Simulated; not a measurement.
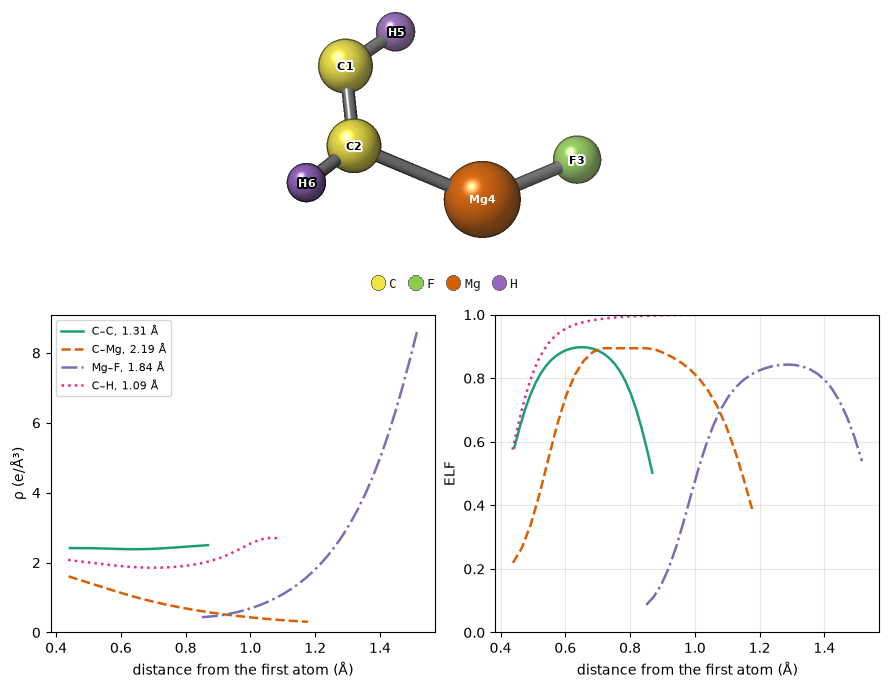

The picture shows: C2H2FMg (SMILES [CH-]=[CH][Mg][F]) (charge −1). Electron density and electron localisation function along straight lines between neighbouring atoms. The curves leave out the atomic cores. The structure is drawn too.

Geometry: B3LYP-D3(BJ)/def2-SVPD; the highest occupied orbital lies above zero, a sign that basis and functional describe the outermost electron poorly.

Method: isolated molecule in a Gaussian basis; Kohn-Sham density functional theory, functional PBE0.

```yaml
atoms:
  - { symbol: C, position_ang: [1.7625, -0.2764, 0.8067] }
  - { symbol: C, position_ang: [1.4089, 0.6741, -0.0246] }
  - { symbol: F, position_ang: [-2.1397, -0.4421, 0.2607] }
  - { symbol: Mg, position_ang: [-0.7577, 0.6060, -0.3467] }
  - { symbol: H, position_ang: [1.0693, -0.9944, 1.2676] }
  - { symbol: H, position_ang: [2.0547, 1.4101, -0.5085] }
```

Question: What can be read from the curves?

Answer: C–C (1.31 Å): ρ is about 2.4 e/Å³ halfway; the ELF peaks at about 0.90 between the atoms: a multiple bond.
C–Mg (2.19 Å): ρ is about 0.35 e/Å³ halfway; the ELF peaks at about 0.90 in the valence shell of C, 0.7 Å from its nucleus, and is about 0.65 at the midpoint.
Mg–F (1.84 Å): the density is about 0.51 e/Å³ at the midpoint; the ELF peaks at about 0.85 in the valence shell of F, 0.6 Å from its nucleus, and is about 0.20 at the midpoint (a largely ionic contact).
C–H (1.09 Å): ρ at the midpoint is about 2 e/Å³; the ELF climbs to about 1 towards the hydrogen, as it does in any bond to H; an ordinary covalent bond to hydrogen.

Cost: the run behind this (6 atoms in its input) took 13 s of wall time on one thread of AMD EPYC (Zen 3). Command: `dft run input.yaml --threads 1 --pin off --max-ram 2610MiB --events-out events.jsonl --progress --plain --runs-dir runs`. The host was shared with other jobs. The program was a development build.
